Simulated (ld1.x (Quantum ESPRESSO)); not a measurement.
# Pseudopotential generation for rubidium: ultrasoft, PBEsol

Task: generate the file, and judge it by its errors in other configurations, its logarithmic derivatives, its ghosts and its cutoff.

Program: ld1.x (Quantum ESPRESSO) 7.5. Reference atom: PBEsol, scalar-relativistic, spherical and spin-unpolarised. All values are calculated.

### 1 Starting point

The settings as typed:

```
element                 : rubidium (Rb, Z = 37)
type                    : ultrasoft
frozen core             : [Ar] 3d10
valence charge          : 9
reference configuration : 4s2 4p6 5s1 5p0
partial waves           : 4s (bound): rcut 1.90, rcutus 2.30 bohr; 5s (bound): rcut 1.90, rcutus 2.30 bohr; 4p (bound): rcut 2.35, rcutus 2.65 bohr; 5p (bound, empty): rcut 2.35, rcutus 2.65 bohr; 4d channel at 0.1 Ry: rc 2.60 bohr
local potential         : the d channel
core correction         : a·sin(br)/r model core, default radius (core density twice the valence density)
augmentation charge     : PSQ, inside the norm-conserving radii
```

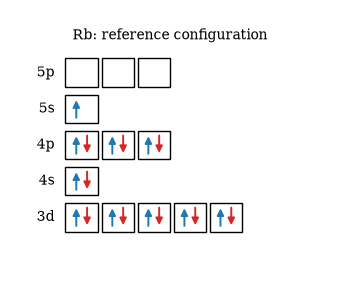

The outer shells as boxes. The arrows follow Hund's rule for the drawing; the calculation itself is spin-unpolarised.

The nodes and maxima of the atom's own shells, from an earlier all-electron run, set the scale for the radii.

All-electron outer shells of the reference configuration (PBEsol, scalar-relativistic, ld1.x):

```json
{"shell": "3p", "level (eV)": "-224.65", "outermost node (bohr)": "0.19", "outermost maximum (bohr)": "0.44"}
{"shell": "3d", "level (eV)": "-103.99", "outermost node (bohr)": "–", "outermost maximum (bohr)": "0.39"}
{"shell": "4s", "level (eV)": "-31.91", "outermost node (bohr)": "0.62", "outermost maximum (bohr)": "1.25"}
{"shell": "4p", "level (eV)": "-15.98", "outermost node (bohr)": "0.64", "outermost maximum (bohr)": "1.42"}
{"shell": "5s", "level (eV)": "-2.22", "outermost node (bohr)": "1.79", "outermost maximum (bohr)": "4.43"}
{"shell": "5p", "level (eV)": "-0.74", "outermost node (bohr)": "2.20", "outermost maximum (bohr)": "6.14"}
```

### 2 The generation run

Contents of Rb.in:

```
 &input
   title='Rb', zed=37., rel=1, dft='PBESOL', iswitch=3,
   config='[Kr] 4d-2 5s1 5p0',
   nld=3, rlderiv=2.90, eminld=-4.0, emaxld=5.0, deld=0.02
 /
 &inputp
   pseudotype=3, tm=.true., lloc=2,
   nlcc=.true.,
   which_augfun='PSQ', rmatch_augfun_nc=.true.,
   file_pseudopw='Rb.UPF', file_wfcaegen='ae.wfc', file_wfcncgen='nc.wfc', file_beta='beta', file_chi='chi', file_wfcusgen='us.wfc'
 /
5
4S  1  0   2.00   0.00  1.90  2.30  0.0
5S  2  0   1.00   0.00  1.90  2.30  0.0
4P  2  1   6.00   0.00  2.35  2.65  0.0
5P  3  1   0.00   0.00  2.35  2.65  0.0
4D  3  2  -2.00   0.10  2.60  2.60  0.0
 &test
   configts(1)='4s2 4p6 5s1 5p0'
 /
```

The run is started by

```sh
$ ld1.x < Rb.in > Rb.out
```

The output, Rb.out (without the banner and most projector matrices):

```text
     Program LD1 v.7.5
     --------------------------- All-electron run ----------------------------

     Rb
     scalar relativistic calculation

     atomic number is 37.00
     dft =PBESOL   lsd =0 sic =0 latt =0  beta=0.20 tr2=1.0E-14
     Exchange-correlation= PBESOL
                           (   1   4  10   8   0   0   0)
     mesh =1219 r(mesh) = 100.89517 a.u. xmin = -7.00 dx = 0.01250
     1 Ry =  13.60569312 eV, c = 137.03599908

     n l     nl                  e(Ry)          e(Ha)          e(eV)
     1 0     1S 1( 2.00)     -1104.1761      -552.0880    -15023.0808
     2 0     2S 1( 2.00)      -147.5052       -73.7526     -2006.9111
     2 1     2P 1( 6.00)      -130.7933       -65.3966     -1779.5330
     3 0     3S 1( 2.00)       -21.8699       -10.9349      -297.5545
     3 1     3P 1( 6.00)       -16.5117        -8.2559      -224.6534
     4 0     4S 1( 2.00)        -2.3450        -1.1725       -31.9055
     4 1     4P 1( 6.00)        -1.1744        -0.5872       -15.9783
     3 2     3D 1(10.00)        -7.6431        -3.8216      -103.9899
     5 0     5S 1( 1.00)        -0.1633        -0.0817        -2.2222
     5 1     5P 1( 0.00)        -0.0542        -0.0271        -0.7372

     final scf error:  4.3E-15 reached in  36 iterations

     Etot =   -5958.688803 Ry,   -2979.344401 Ha,  -81072.091263 eV

     Ekin =    6102.143160 Ry,    3051.071580 Ha,   83023.887221 eV
     Encl =  -14364.473601 Ry,   -7182.236801 Ha, -195438.619689 eV
     Eh   =    2501.207354 Ry,    1250.603677 Ha,   34030.659694 eV
     Exc  =    -197.565715 Ry,     -98.782857 Ha,   -2688.018490 eV

     normalization and overlap integrals

     s(1S/1S) =  1.000000  <r> =   0.0403  <r2> =    0.0022  r(max) =   0.0264
     s(2S/2S) =  1.000000  <r> =   0.1779  <r2> =    0.0373  r(max) =   0.1498
     s(2P/2P) =  1.000000  <r> =   0.1552  <r2> =    0.0294  r(max) =   0.1196
     s(3S/3S) =  1.000000  <r> =   0.5110  <r2> =    0.2999  r(max) =   0.4500
     s(3P/3P) =  1.000000  <r> =   0.5191  <r2> =    0.3150  r(max) =   0.4444
     s(4S/4S) =  1.000000  <r> =   1.4551  <r2> =    2.4163  r(max) =   1.2543
     s(4P/4P) =  1.000000  <r> =   1.7257  <r2> =    3.4616  r(max) =   1.4213
     s(3D/3D) =  1.000000  <r> =   0.5255  <r2> =    0.3385  r(max) =   0.3922
     s(5S/5S) =  1.000000  <r> =   5.2495  <r2> =   31.6614  r(max) =   4.4330
     s(5P/5P) =  1.000000  <r> =   7.5310  <r2> =   65.6566  r(max) =   6.1354

     ------------------------ End of All-electron run ------------------------

     --------------------- Generating US pseudopotential ---------------------

      Generating local pot.: lloc=2, matching radius rcloc =   2.6000

      Computing core charge for nlcc:

       r > 0.93 : true rho core
       r < 0.93 : rho core = a sin(br)/r    a=  13.89  b=   2.91

      Integrated core pseudo-charge :   5.71
      Wfc-us  4S rcutus= 2.314  Estimated cut-off energy=    10.08 Ry
      Wfc-us  5S rcutus= 2.314  Estimated cut-off energy=    20.32 Ry
      Wfc-us  4P rcutus= 2.622  Estimated cut-off energy=    12.16 Ry
      Wfc-us  5P rcutus= 2.622  Estimated cut-off energy=    22.00 Ry

     Q pseudized with Bessel functions
     Expected ecutrho=      77.2544 due to l1=  0   l2=  1

     ------------------- End of pseudopotential generation -------------------

     [... the all-electron block is printed once more ...]


     Computing logarithmic derivative in   2.91640
     Computing logarithmic derivative in   2.91640
     Computing the partial wave expansion
     R is outside the sphere for l=    0 j= 0.00
     R is outside the sphere for l=    0 j= 0.00
     R is outside the sphere for l=    1 j= 0.00
     R is outside the sphere for l=    1 j= 0.00
       no projector for channel:   2

     ---------------------- Testing the pseudopotential ----------------------

     Rb
     scalar relativistic calculation

     atomic number is 37.00   valence charge is  9.00
     dft =PBESOL   lsd =0 sic =0 latt =0  beta=0.20 tr2=1.0E-14
     mesh =1219 r(mesh) = 100.89517 xmin = -7.00 dx = 0.01250

     n l     nl             e AE (Ry)        e PS (Ry)    De AE-PS (Ry)
     1 0     4S   1( 2.00)       -2.34501       -2.34500       -0.00001
     2 1     4P   1( 6.00)       -1.17438       -1.17438       -0.00001
     2 0     5S   1( 1.00)       -0.16333       -0.16332       -0.00000
     3 1     5P   1( 0.00)       -0.05418       -0.05418       -0.00000

     eps = 3.0E-15  iter =  5

     Etot =   -5958.688803 Ry,   -2979.344401 Ha,  -81072.091263 eV
     Etotps =   -59.297501 Ry,     -29.648751 Ha,    -806.783607 eV

     Ekin =      12.988071 Ry,       6.494036 Ha,     176.711711 eV
     Encl =     -96.101584 Ry,     -48.050792 Ha,   -1307.528659 eV
     Ehrt =      39.110727 Ry,      19.555364 Ha,     532.128552 eV
     Ecxc =     -19.003657 Ry,      -9.501829 Ha,    -258.557926 eV
     (Ecc =     -10.030686 Ry,      -5.015343 Ha,    -136.474439 eV)
     Epseu=       3.708941 Ry,       1.854471 Ha,      50.462714 eV

     ---------------------- End of pseudopotential test ----------------------
```

It took 2.5 s on 1 thread, shared host. (Generation and the later configuration tests together.)

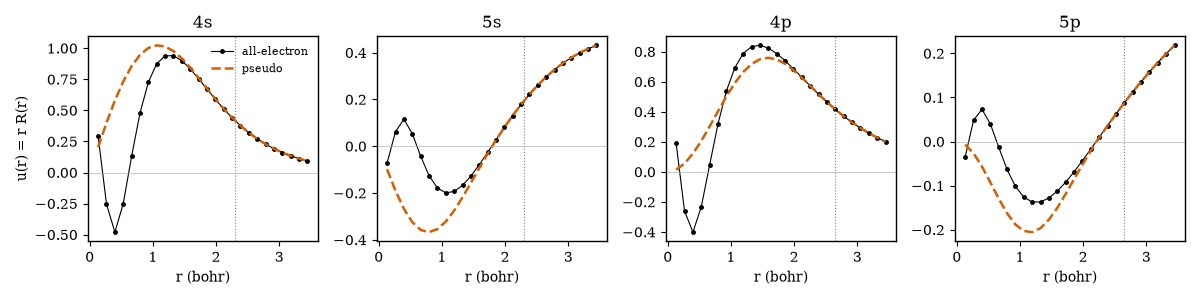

Bound waves of the atom and their pseudo partners (4s, 5s, 4p, 5p), with the matching radii dotted. The curves join 26 sampled radii, too few to resolve the innermost nodes.

### 3 Configuration tests

Contents of Rb.test.in:

```
 &input
   title='Rb', zed=37., rel=1, dft='PBESOL', iswitch=2,
   config='[Kr] 4d-2 5s1 5p0'
 /
 &test
   file_pseudo='Rb.UPF', nconf=6,
   configts(1)='4s2 4p6 5s1 5p0',
   configts(2)='4s2 4p6 5s0 5p0',
   configts(3)='4s2 4p6 5s0.5 5p0',
   configts(4)='4s2 4p6 5s0 5p1',
   configts(5)='4s2 4p5 5s1 5p0',
   configts(6)='4s1 4p6 5s1 5p0'
 /
```

The run is started by

```sh
$ ld1.x < Rb.test.in > Rb.test.out
```

Rb.test.out, the pseudopotential blocks:

```text
     ---------------------- Testing the pseudopotential ----------------------

     Rb
     scalar relativistic calculation

     atomic number is 37.00   valence charge is  9.00
     dft =PBESOL   lsd =0 sic =0 latt =0  beta=0.20 tr2=1.0E-14
     mesh =1219 r(mesh) = 100.89517 xmin = -7.00 dx = 0.01250

     n l     nl             e AE (Ry)        e PS (Ry)    De AE-PS (Ry)
     1 0     4S   1( 2.00)       -2.34501       -2.34500       -0.00001
     2 1     4P   1( 6.00)       -1.17438       -1.17438       -0.00001
     2 0     5S   1( 1.00)       -0.16333       -0.16332       -0.00000
     3 1     5P   1( 0.00)       -0.05418       -0.05418       -0.00000

     eps = 3.0E-15  iter =  5

     Etot =   -5958.688803 Ry,   -2979.344401 Ha,  -81072.091264 eV
     Etotps =   -59.297501 Ry,     -29.648751 Ha,    -806.783607 eV

     Ekin =      12.988071 Ry,       6.494036 Ha,     176.711711 eV
     Encl =     -96.101584 Ry,     -48.050792 Ha,   -1307.528659 eV
     Ehrt =      39.110727 Ry,      19.555364 Ha,     532.128553 eV
     Ecxc =     -19.003657 Ry,      -9.501829 Ha,    -258.557926 eV
     (Ecc =     -10.030686 Ry,      -5.015343 Ha,    -136.474439 eV)
     Epseu=       3.708941 Ry,       1.854471 Ha,      50.462715 eV

     ---------------------- End of pseudopotential test ----------------------

     ---------------------- Testing the pseudopotential ----------------------

     Rb
     [...]
     n l     nl             e AE (Ry)        e PS (Ry)    De AE-PS (Ry)
     1 0     4S   1( 2.00)       -2.76499       -2.76504        0.00005
     2 1     4P   1( 6.00)       -1.59061       -1.59064        0.00003
     2 0     5S   1( 0.00)       -0.43469       -0.43473        0.00004
     3 1     5P   1( 0.00)       -0.25811       -0.25805       -0.00006

     eps = 8.8E-15  iter =  9

     Etot =   -5958.389741 Ry,   -2979.194870 Ha,  -81068.022321 eV
     Etotps =   -58.998424 Ry,     -29.499212 Ha,    -802.714447 eV
     dEtot_ae =       0.299062 Ry
     dEtot_ps =       0.299078 Ry,   Delta E=      -0.000016 Ry

     [...]
     ---------------------- End of pseudopotential test ----------------------

     ---------------------- Testing the pseudopotential ----------------------

     Rb
     [...]
     n l     nl             e AE (Ry)        e PS (Ry)    De AE-PS (Ry)
     1 0     4S   1( 2.00)       -2.54021       -2.54022        0.00001
     2 1     4P   1( 6.00)       -1.36837       -1.36838        0.00001
     2 0     5S   1( 0.50)       -0.29712       -0.29712        0.00000
     3 1     5P   1( 0.00)       -0.16081       -0.16080       -0.00002

     eps = 6.6E-15  iter = 10

     Etot =   -5958.574056 Ry,   -2979.287028 Ha,  -81070.530057 eV
     Etotps =   -59.182752 Ry,     -29.591376 Ha,    -805.222368 eV
     dEtot_ae =       0.114747 Ry
     dEtot_ps =       0.114749 Ry,   Delta E=      -0.000002 Ry

     [...]
     ---------------------- End of pseudopotential test ----------------------

     ---------------------- Testing the pseudopotential ----------------------

     Rb
     [...]
     n l     nl             e AE (Ry)        e PS (Ry)    De AE-PS (Ry)
     1 0     4S   1( 2.00)       -2.45284       -2.45371        0.00087
     2 1     4P   1( 6.00)       -1.27989       -1.28047        0.00059
     2 0     5S   1( 0.00)       -0.20920       -0.20926        0.00006
     3 1     5P   1( 1.00)       -0.09748       -0.09747       -0.00000

     eps = 8.7E-15  iter = 10

     Etot =   -5958.579114 Ry,   -2979.289557 Ha,  -81070.598870 eV
     Etotps =   -59.187790 Ry,     -29.593895 Ha,    -805.290911 eV
     dEtot_ae =       0.109689 Ry
     dEtot_ps =       0.109711 Ry,   Delta E=      -0.000022 Ry

     [...]
     ---------------------- End of pseudopotential test ----------------------

     ---------------------- Testing the pseudopotential ----------------------

     Rb
     [...]
     n l     nl             e AE (Ry)        e PS (Ry)    De AE-PS (Ry)
     1 0     4S   1( 2.00)       -3.17124       -3.17820        0.00695  !
     2 1     4P   1( 5.00)       -1.95658       -1.96378        0.00720  !
     2 0     5S   1( 1.00)       -0.59324       -0.59350        0.00026
     3 1     5P   1( 0.00)       -0.38784       -0.38487       -0.00296

     eps = 8.1E-15  iter = 10

     Etot =   -5957.134359 Ry,   -2978.567179 Ha,  -81050.941976 eV
     Etotps =   -57.739824 Ry,     -28.869912 Ha,    -785.590321 eV
     dEtot_ae =       1.554444 Ry
     dEtot_ps =       1.557678 Ry,   Delta E=      -0.003234 Ry

     [...]
     ---------------------- End of pseudopotential test ----------------------

     ---------------------- Testing the pseudopotential ----------------------

     Rb
     [...]
     n l     nl             e AE (Ry)        e PS (Ry)    De AE-PS (Ry)
     1 0     4S   1( 1.00)       -3.22497       -3.23535        0.01038  !
     2 1     4P   1( 6.00)       -2.00089       -2.01125        0.01036  !
     2 0     5S   1( 1.00)       -0.59808       -0.59856        0.00049
     3 1     5P   1( 0.00)       -0.38965       -0.38464       -0.00502  !

     eps = 9.6E-15  iter = 13

     Etot =   -5955.915003 Ry,   -2977.957501 Ha,  -81034.351792 eV
     Etotps =   -56.520711 Ry,     -28.260356 Ha,    -769.003453 eV
     dEtot_ae =       2.773800 Ry
     dEtot_ps =       2.776790 Ry,   Delta E=      -0.002990 Ry

     [...]
     ---------------------- End of pseudopotential test ----------------------
```

Energies count from the reference configuration 4s2 4p6 5s1 5p0; the error is all-electron less pseudo. The frozen-core shift comes from a second all-electron run, not shown, with the core orbitals held at their reference shape; it is that run's ΔE less the relaxed one.

| valence configuration | charge | ΔE all-electron (eV) | error AE − PS (meV) | frozen-core shift (meV) |
| --- | --- | --- | --- | --- |
| 4s2 4p6 5s0 5p0 | +1 | 4.069 | -0.2 | +0.1 |
| 4s2 4p6 5s0.5 5p0 | +0.5 | 1.561 | 0.0 | 0.0 |
| 4s2 4p6 5s0 5p1 | 0 | 1.492 | -0.3 | -0.1 |
| 4s2 4p5 5s1 5p0 | +1 | 21.149 | -44 | +7.5 |
| 4s1 4p6 5s1 5p0 | +1 | 37.739 | -41 | +16 |

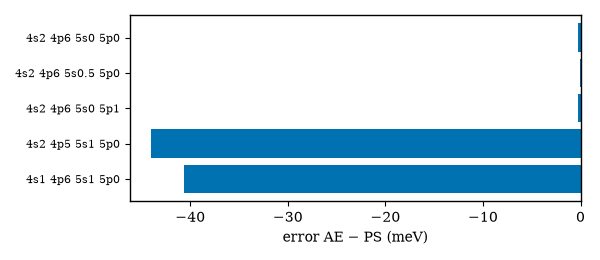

Error of the potential in each test configuration.

### 4 Logarithmic derivatives

Taken from the files of the generation run. The phase is arctan(r·u′/u) with u = r·R, unwrapped, with energies in Ry. A pole is an energy at which the radial function vanishes at the test radius. The pseudo phase is shifted by a multiple of π to meet the all-electron one at the reference energy. Levels narrower than the energy grid can be missing from the poles. Left out: p, where the overlap operator is not positive , so their phases aren't trusted. The last column is the largest difference on the grid between −1 and +1 Ry.

| channel | radius (bohr) | reference (Ry) | poles AE | poles PS | window around the reference with phases within 0.05 rad (Ry) | largest difference near zero (rad) |
| --- | --- | --- | --- | --- | --- | --- |
| s | 2.92 | -0.16 | -2.24, 3.23 | -2.24, 3.01 | below 3.8 | 0.008 |
| d | 2.92 | 0.10 | 1.14 | 1.15 | below 2.8 | 0.001 |

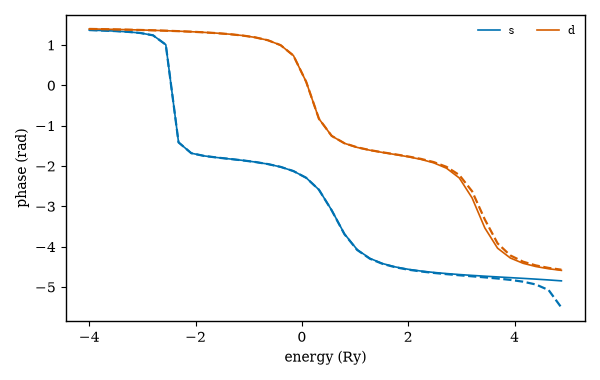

Phases by channel: all-electron solid, pseudo dashed.

### 5 Cutoff and ghost test in a Bessel basis

This step uses the generator's waves and projectors in a separate script. Basis: spherical Bessel functions vanishing at 20 bohr, q² up to the cutoff; potential fixed at the reference.

No cutoffs are read. The overlap operator is not positive in p (lowest eigenvalue -0.068), so the test is not defined there. The ghost test is not conclusive.

### 6 Results

| quantity | value |
| --- | --- |
| cutoffs | not determined |
| bound ghosts | not determined |
| largest test error (AE − PS) | -44 meV, for 4s2 4p5 5s1 5p0 |
| largest phase difference near zero energy, channels read | 0.008 rad |
| lowest eigenvalue of the overlap (Bessel basis) | -0.068 (p) |
| density cutoff estimated by the generator | 77 Ry |

In words: The overlap operator is not positive definite in p, so a plane-wave run would break down once the basis is large enough. By total energies transferability is fair: the largest error is 44 meV on 21.1 eV, for 4s2 4p5 5s1 5p0. Freezing the core alone would shift it much less, so the error comes from the pseudisation. No cutoffs are read. Ghosts could not be judged. Near zero energy the phases of the channels with partial waves that could be evaluated agree within 0.008 rad.
